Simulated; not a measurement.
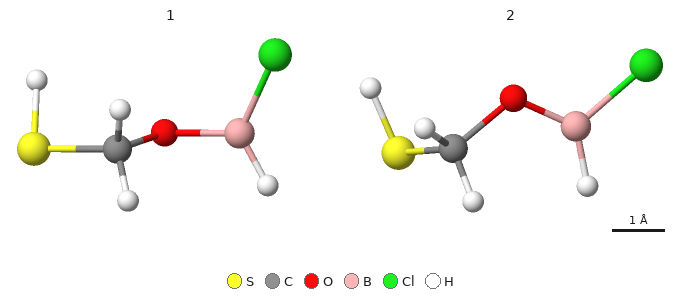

Two geometries of CH$_{4}$BClOS, drawn at one scale. One is the start of a relaxation, the other its converged end. The picture is a ball-and-stick view, seen face on.

All numbers below come from RKS BLYP-D4/STO-3G. Settings: no spin polarisation; force threshold 0.015 eV/Å; at most 40 steps.

Question: Which of the two is the end point?

Answer: Structure 2 is the relaxed one. The run was meant to prepare an end point of a later path (torsion) calculation, from a guessed geometry; whether the relaxed structure still is that end point isn't judged here. The energy falls by 1.907 eV in 19 accepted moves (20 points after the start). The largest force component goes from 5.9 to 0.0071 eV/Å. The line search rejected the trial step at point 17 of the run, counted from 0. The atom that moves furthest after the best rigid fit is the O atom (1.23 Å). By element the largest moves are O 1.23 Å, Cl 1.03 Å, H 0.80 Å, S 0.79 Å, C 0.19 Å, B 0.17 Å. Near-neighbour distances that change, for instance: B–O 1.577 → 1.360 Å, C–O 1.406 → 1.524 Å, C–S 1.756 → 1.832 Å, B–H 1.145 → 1.181 Å. Bond angles that change, for instance: C–O–B 107.7° → 116.8°, O–B–H 116.6° → 125.5°, O–C–H 111.1° → 104.4°. Among other motions, groups turn about B–O by about 90°, C–O by about 80°.

Limits of the set-up: STO-3G is a minimal basis, so the numbers are rough.

Time and hardware: the BLYP-D4/STO-3G relaxation behind this (9 atoms in its input) took 48 s on one thread of Arm Neoverse V2, with a peak memory of 0.17 GiB. The command was `dft run input.yaml --threads 1 --pin off --max-ram 2048MiB --backend cpu --events-out ev --progress --plain --runs-dir out`. The host was shared, and the program was a development build.
